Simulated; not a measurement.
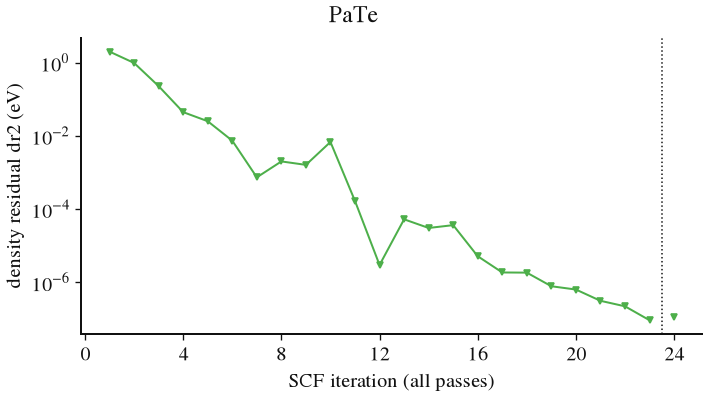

The plot shows the SCF iterations of a calculation: density residual dr2. The dotted line parts a first SCF on fewer bands from the closing SCF on all bands, which starts from the first one's density. dr2 is the charge part; the magnetisation has a residual of its own.

The run: PaTe (Cmcm, 4 atoms in the cell; volume × 1.020), by the program, DFT PBE+U, scalar-relativistic, plane waves, PAW; cutoff 420 eV, 8×8×4 k-mesh, Gaussian smearing of 0.05 eV, collinear spins, U = 3 eV on Pa f.

Q: Was self-consistency reached?

A: It did not finish: the time limit cut it off after 24 iterations in all. There are 2 passes, of 23 and 1 iterations. The program keeps the magnetisation out of the quasi-Newton mixer until iteration 14 and then restarts the mixer with it.

Q: Read the residual at the first and at the last step drawn.

A: It starts near 2 and ends near 10⁻⁷ eV.

The PBE+U fixed-volume relaxation behind this (4 atoms in its input) was stopped at its time limit after 78 s of wall time on 2 threads of Intel Xeon Platinum 8175M (Skylake/Cascade Lake), with a peak memory of 1.1 GiB. The host was shared, so the time is rough. The program was a development build.
